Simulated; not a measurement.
# Electron bands of 1T-BiTeI monolayer

1T-BiTeI monolayer, a = 4.284 Å in the plane. The plot shows bands taken from an LDA calculation by the program (a plane-wave cutoff of 420 eV and 12 × 12 × 1 k-points). Zero is the top of the valence band.

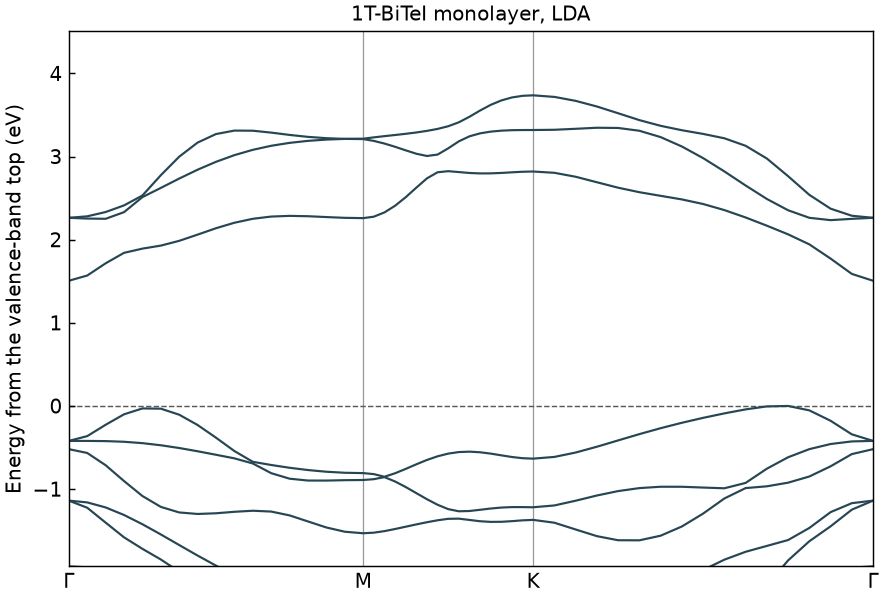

Along this path the valence-band top lies between Γ and K (about 25 % of the way from Γ) and the conduction-band bottom at Γ. That makes an indirect gap of 1.51 eV. Vertical transitions start at 1.92 eV, between Γ and M (about 25 % of the way from Γ). Gaps from LDA tend to fall short of measured ones, often by a third or more. Spin–orbit coupling is left out.

Run time: 16 s on 4 threads of Arm Neoverse V2, shared host (SCF, bands and DOS, LDA, BiTeI, 3 atoms, k-mesh 12×12×1, cutoff 420 eV).
